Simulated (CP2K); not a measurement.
# C2H4OS (thioacetic acid) at PM6

Aim: the vertical ionisation energy of C2H4OS (thioacetic acid) at PM6, from 2 runs. 

Program for the calculation: CP2K 2026.2.

3 further runs of the same task are left out: 1 that didn't finish, 2 set aside as unsound or not needed.

## 1. The structure to begin with

C2H4OS has 8 atoms, charge 0, and is taken as a singlet. SMILES: `CC(=O)S`. The coordinates come from a PBE0-D4/def2-TZVP relaxation. This is one conformer, not always the lowest.

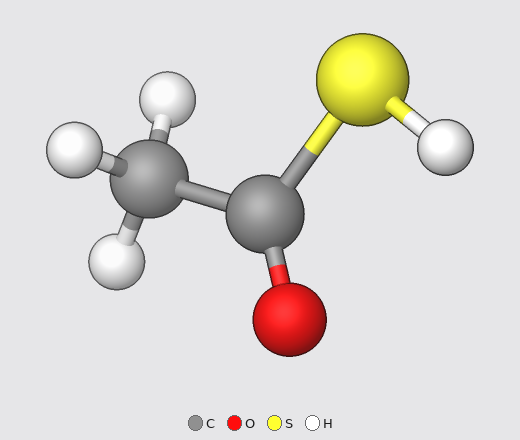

Viewed from a chosen angle; carbon grey, oxygen red, sulfur yellow, hydrogen white.

## 2. The energy at PM6

File molecule.xyz:

```xyz
8

C      0.009370     1.055190    -0.001860
C      0.278630    -0.411990    -0.177640
O      1.155120    -0.860900    -0.857880
S     -0.880520    -1.440710     0.717560
H      0.927940     1.610960    -0.185020
H     -0.384160     1.280630     0.989940
H     -0.737970     1.359090    -0.739990
H     -0.368420    -2.592290     0.254890
```

File calc.inp:

```
&GLOBAL
  PROJECT_NAME calc
  RUN_TYPE ENERGY
  PRINT_LEVEL MEDIUM
&END GLOBAL
&FORCE_EVAL
  METHOD Quickstep
  &DFT
    CHARGE 0
    MULTIPLICITY 1
    &QS
      METHOD PM6
      EPS_DEFAULT 1.0E-10
      &SE
        &COULOMB
          CUTOFF [angstrom] 50
          RC_RANGE [angstrom] 0
        &END COULOMB
        &EXCHANGE
          CUTOFF [angstrom] 50
          RC_RANGE [angstrom] 0
        &END EXCHANGE
      &END SE
    &END QS
    &POISSON
      PERIODIC NONE
      POISSON_SOLVER ANALYTIC
    &END POISSON
    &SCF
      SCF_GUESS ATOMIC
      EPS_SCF 1.0E-07
      MAX_SCF 150
      ADDED_MOS 8
      &DIAGONALIZATION
        ALGORITHM STANDARD
      &END DIAGONALIZATION
      &MIXING
        METHOD DIRECT_P_MIXING
        ALPHA 0.4
      &END MIXING
    &END SCF
    &PRINT
      &MOMENTS
        PERIODIC F
        REFERENCE COM
        MAX_MOMENT 1
      &END MOMENTS
      &MO ON
        ENERGIES T
        OCCUPATION_NUMBERS T
        NDIGITS 6
        &EACH
          QS_SCF 0
        &END EACH
        ADD_LAST NUMERIC
      &END MO
      &HIRSHFELD OFF
      &END HIRSHFELD
    &END PRINT
  &END DFT
  &SUBSYS
    &CELL
      ABC [angstrom] 10 12.2 9.8
      PERIODIC NONE
    &END CELL
    &TOPOLOGY
      COORD_FILE_NAME molecule.xyz
      COORD_FILE_FORMAT XYZ
      &CENTER_COORDINATES
      &END CENTER_COORDINATES
    &END TOPOLOGY
  &END SUBSYS
&END FORCE_EVAL
```

Command:

```console
OMP_NUM_THREADS=1 cp2k.psmp calc.inp > calc.out
```

Output:

```text
CP2K| version string:                                       CP2K version 2026.2
[...]
 GLOBAL| Method name                                                        CP2K
[...]
 GLOBAL| Run type                                                         ENERGY
[...]
                             - Atoms:                                          8
[...]
                             - Spherical basis functions:                     25
[...]
 Number of electrons:                                                         24
[...]
     1 P_Mix/Diag. 0.40E+00    0.0     0.80211613       -22.6438940046 -2.26E+01
[...]
    28 DIIS/Diag.  0.13E-06    0.0     0.00000006       -28.1361349786 -9.95E-14
  *** SCF run converged in    28 steps ***
  Core-core repulsion energy [eV]:                           1437.91446872497022
  Core Hamiltonian energy [eV]:                             -1232.39257563260321
  Two-electron integral energy [eV]:                        -1942.29012447167997
  Electronic energy [eV]:                                   -2203.53763786844320
  Total energy [eV]:                                         -765.62316914347309
  Atomic reference energy [eV]:                               763.58173616609520
  Heat of formation [kcal/mol]:                               -47.07656655030644
[...]
 SE_DIPOLE| Moment [Debye]          1.14995844      -1.17603928      -0.69758152
 SE_DIPOLE| Derivative [a.u.]       0.00000000       0.00000000       0.00000000
 ENERGY| Total FORCE_EVAL ( QS ) energy [hartree]            -28.136134978633372
[...]
```

It took 0.24 s on 1 thread of Arm Neoverse V2, shared host.

## 3. The doublet cation, same level

molecule.xyz is that of step 2.

File mol.inp:

```
&GLOBAL
 PROJECT mol
 RUN_TYPE ENERGY
 PRINT_LEVEL MEDIUM
&END GLOBAL

&FORCE_EVAL
 METHOD Quickstep
 &DFT
  CHARGE 1
  MULTIPLICITY 2
  SPIN_POLARIZED T
  &QS
   METHOD PM6
   EPS_DEFAULT 1.0E-10
   &SE
    &COULOMB
     CUTOFF [angstrom] 50
     RC_RANGE [angstrom] 0
    &END COULOMB
    &EXCHANGE
     CUTOFF [angstrom] 50
     RC_RANGE [angstrom] 0
    &END EXCHANGE
   &END SE
  &END QS
  # cluster boundary conditions
  &POISSON
   PERIODIC NONE
   POISSON_SOLVER ANALYTIC
  &END POISSON
  # SCF settings
  &SCF
   SCF_GUESS ATOMIC
   EPS_SCF 1.0E-07
   MAX_SCF 150
   ADDED_MOS 8
   &DIAGONALIZATION
    ALGORITHM STANDARD
   &END DIAGONALIZATION
   &MIXING
    METHOD DIRECT_P_MIXING
    ALPHA 0.4
   &END MIXING
  &END SCF
  &PRINT
   &MOMENTS
    PERIODIC F
    REFERENCE COM
    MAX_MOMENT 1
   &END MOMENTS
   &MO ON
    ENERGIES T
    OCCUPATION_NUMBERS T
    NDIGITS 6
    &EACH
     QS_SCF 0
    &END EACH
    ADD_LAST NUMERIC
   &END MO
   &HIRSHFELD OFF
   &END HIRSHFELD
  &END PRINT
 &END DFT
 # atoms, cell and kinds
 &SUBSYS
  # box in angstrom
  &CELL
   ABC [angstrom] 10 12.2 9.8
   PERIODIC NONE
  &END CELL
  &TOPOLOGY
   COORD_FILE_NAME molecule.xyz
   COORD_FILE_FORMAT XYZ
   &CENTER_COORDINATES
   &END CENTER_COORDINATES
  &END TOPOLOGY
 &END SUBSYS
&END FORCE_EVAL
```

Command:

```console
OMP_NUM_THREADS=1 cp2k.psmp -i mol.inp > mol.out 2>&1
```

Output:

```text
CP2K| version string:                                       CP2K version 2026.2
[...]
 GLOBAL| Method name                                                        CP2K
[...]
 GLOBAL| Run type                                                         ENERGY
[...]
                             - Atoms:                                          8
[...]
                             - Spherical basis functions:                     25
[...]
 Number of electrons:                                                         12
[...]
     1 P_Mix/Diag. 0.40E+00    0.0     0.51153483       -22.2442017572 -2.22E+01
[...]
    40 DIIS/Diag.  0.96E-07    0.0     0.00000009       -27.7832414690 -3.20E-13
  *** SCF run converged in    40 steps ***
  Core-core repulsion energy [eV]:                           1437.91446872497022
  Core Hamiltonian energy [eV]:                             -1188.93012499042675
  Two-electron integral energy [eV]:                        -2010.00958425360182
  Electronic energy [eV]:                                   -2193.93491711722754
  Total energy [eV]:                                         -756.02044839225755
  Atomic reference energy [eV]:                               763.58173616609520
  Heat of formation [kcal/mol]:                               174.36745219443554
[...]
 SE_DIPOLE| Moment [Debye]          3.12580475       1.26681667      -2.23249297
 SE_DIPOLE| Derivative [a.u.]       0.00000000       0.00000000       0.00000000
 ENERGY| Total FORCE_EVAL ( QS ) energy [hartree]            -27.783241468996529
[...]
```

Wall time 0.28 s (1 thread of Arm Neoverse V2, shared host).

## 4. Results

Level: PM6.

| quantity | value |
| --- | --- |
| singlet C2H4OS: total energy | -28.13613 Eh |
| singlet C2H4OS: dipole moment | 1.79 D |
| singlet C2H4OS: HOMO energy | -9.98 eV |
| singlet C2H4OS: LUMO energy | -0.39 eV |
| singlet C2H4OS: HOMO–LUMO gap | 9.59 eV |
| singlet C2H4OS: heat of formation | -47.1 kcal/mol |
| doublet cation: total energy | -27.78324 Eh |
| doublet cation: HOMO energy (highest over α and β) | -15.76 eV |
| doublet cation: LUMO energy (lowest over α and β) | -9.20 eV |
| doublet cation: heat of formation | 174.4 kcal/mol |
| vertical ionisation energy (to the doublet cation) | 9.603 eV |

**Reading.** Removing an electron at fixed nuclei costs 9.60 eV (221 kcal/mol).
